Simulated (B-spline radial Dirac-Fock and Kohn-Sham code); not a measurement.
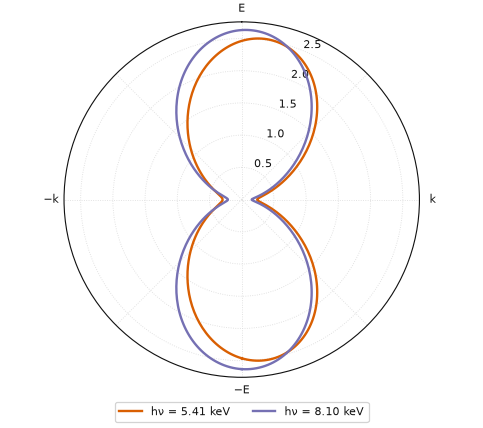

Angular distribution of photoelectrons from N2 (4p1/2) in the plane of the polarisation E (up) and the photon direction k (right), relative to an isotropic one. Species: atomic Hs. Method: a Dirac–Hartree–Slater potential; 1 + βP₂(cos θ) + (δ + γ cos²θ) sin θ cos φ with E1 and E1–E2 terms (computed with a B-spline radial atomic code). Open shells are averaged over j.

Is the pattern at 8.10 keV symmetric between forward and backward?

No: 45° forward of E it is 1.1 times the value 45° backward, from the non-dipole terms.

What are β, γ and δ at 8.10 keV?

β = 1.631, γ = 0.200, δ = −0.030.
